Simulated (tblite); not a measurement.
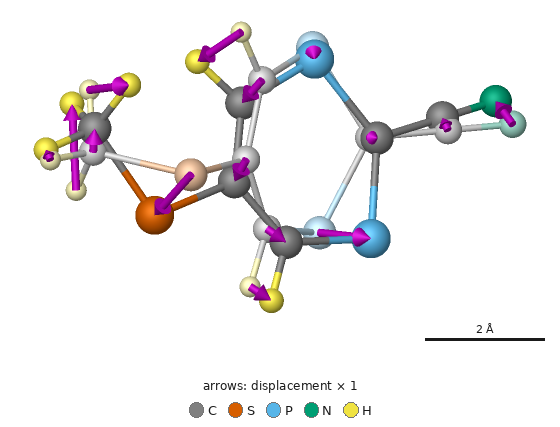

This is a relaxation of C$_{6}$H$_{5}$NP$_{2}$S. The starting structure is drawn faded, the final one solid; purple arrows show the displacements, at their true length. The two geometries are superimposed by the best rigid fit.

The picture is a ball-and-stick view, seen at a tilt.

Method: GFN2-xTB geometry optimisation, gas phase in tblite 0.8.0. 

Describe the change and its energy.

Answer. Over 150 geometry steps the energy falls by 1.402 eV. An H atom moves most after the best rigid fit: 1.46 Å. Largest moves by element: H 1.46 Å, S 1.22 Å, P 1.14 Å, N 0.60 Å, C 0.59 Å. Among the contacts that change: C–P 1.845 → 1.730 Å, C–P 1.830 → 1.723 Å, C–P 1.816 → 1.748 Å, C–S 1.829 → 1.772 Å. Bond angles that change, for instance: P–C–P 120.5° → 130.3°, S–C–C 115.2° → 121.8°, C–S–C 99.2° → 105.7°. Among other motions, torsion angles change about C–S by about 80°, C–P by about 45°, C–P by about 45°.

Cost: the GFN2-xTB geometry optimisation behind this (15 atoms in its input) took 2.4 s (wall time) on one thread of Arm Neoverse N1, with a peak memory of 0.18 GiB. The host was shared with other jobs.
